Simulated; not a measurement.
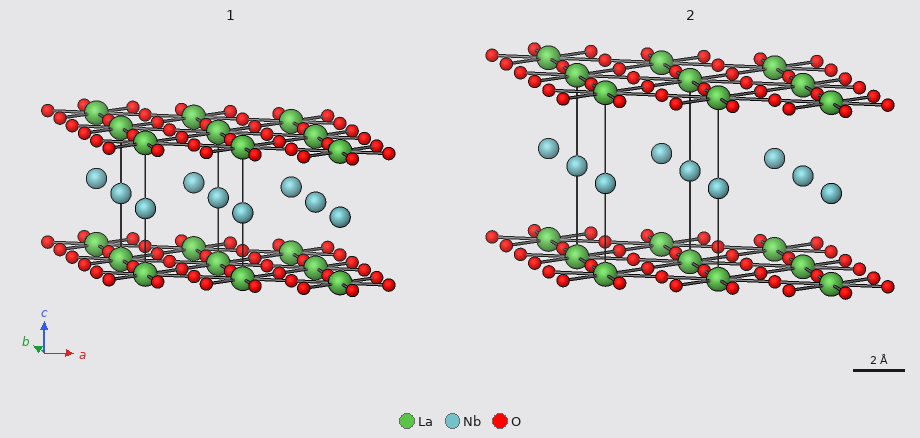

Two geometries of a crystal of LaNbO₃ (a generated structure, set up in P6/mmm) (coarse preliminary run), drawn at one scale. One is the start of a relaxation, the other its converged end. The picture is a ball-and-stick view of the cell of the calculation, repeated 2 × 2 × 1 with one cell outlined, seen from a free direction.

These are results of an electronic-structure code, DFT PBE, scalar-relativistic, plane waves, PAW, not measurements. (plane-wave cutoff 420 eV; k-point mesh 6 × 6 × 4; occupations gaussian; smearing width 0.1 eV; collinear spin; cell and atoms relaxed; force threshold 0.04 eV/Å; at most 70 steps)

Question: Which geometry has the lower energy?

Answer: Structure 2 is the relaxed one. No atom moves by more than 0.005 Å relative to the cell. The volume changes by +86.0 %, with a = b 4.017 → 4.661 Å (+16.0 %), c 5.277 → 7.289 Å (+38.1 %). Some distances before and after: La–Nb 2.638 → 3.644 Å, La–O 2.008 → 2.330 Å. The space group stays P6/mmm (No. 191). After 11 accepted moves (15 points after the start) the energy has fallen by 1215 meV per atom. All forces vanish by symmetry, so only the cell relaxes. Pressure: 59.03 GPa at the start and 0.08 GPa at the end. At 4 points the geometry stayed and the basis and grid were re-selected for the new cell (energy shift of 111 meV per atom at most each time).

Limits of the set-up: layers or molecules are held without a dispersion correction, so their spacing is unreliable.

The PBE cell relaxation behind this (5 atoms in its input) took 3.5 min of wall time on one thread of Arm Neoverse V1, with a peak memory of 0.5 GiB. Launch command: `dft run input.yaml --threads 1 --pin off --max-ram 2560MiB --backend cpu --events-out ev --progress --plain --runs-dir out`. The host was shared, and the program was a development build.
